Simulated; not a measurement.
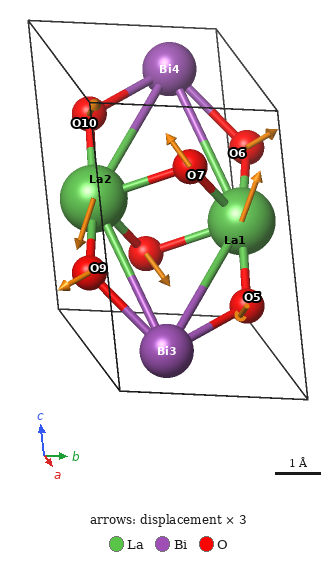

A relaxation of solid LaBiO3 (built on the CoNiO3-2 type type). The starting structure is drawn; orange arrows show the displacements (the part carried along by the change of the cell is left out), magnified 3 times.

A ball-and-stick model of the cell of the calculation, seen slightly off an axis.

Level of theory: DFT, PBEsol, plane waves, PAW. (plane-wave cutoff 420 eV; k-point mesh 6 × 4 × 4; occupations fermi dirac; smearing width 0.03 eV; no spin polarisation; cell and atoms relaxed; force threshold 0.01 eV/Å; at most 120 steps)

**What did the optimiser do to the structure, and how much energy did it gain?**

The largest moves relative to the cell, 0.41 Å, are those of La atoms. Largest moves by element: La 0.41 Å, O 0.31 Å, Bi 0.03 Å. The drawn cell changes as follows: a 5.987 → 6.261 Å (+4.6 %), b 5.988 → 6.261 Å (+4.6 %), c 6.536 → 6.142 Å (−6.0 %), α 90.4° → 90.0°, β 116.8° → 120.7°, γ 119.3° → 120.0°; the volume changes by −3.4 %. Near-neighbour distances that change, for instance: Bi–O 2.627 → 2.223 Å, Bi–La 4.649 → 4.270 Å, Bi–O 2.589 → 2.223 Å, Bi–La 4.596 → 4.271 Å. Among the angles between lasting bonds that change: La–O–Bi 121.5° → 106.8°, La–O–Bi 121.5° → 106.8°, La–O–Bi 119.9° → 106.7°. Within 0.06 Å the space group is P-1 at the start and R-3 at the end; at a tighter tolerance small leftover displacements or strains of the cell lower it. Over 10 accepted moves (12 points after the start) the energy falls by 2.266 eV per cell of the calculation. The largest force component goes from 1.8 to 0.0029 eV/Å. Pressure: 3.14 GPa at the start and 0.00 GPa at the end. At 2 points the geometry stayed and the basis and grid were re-selected for the new cell (energy shift of 19.3 meV per cell of the calculation at most each time). Cost: 3.3 min on 4 threads of Arm Neoverse V1 (shared host), peak memory 0.79 GiB.
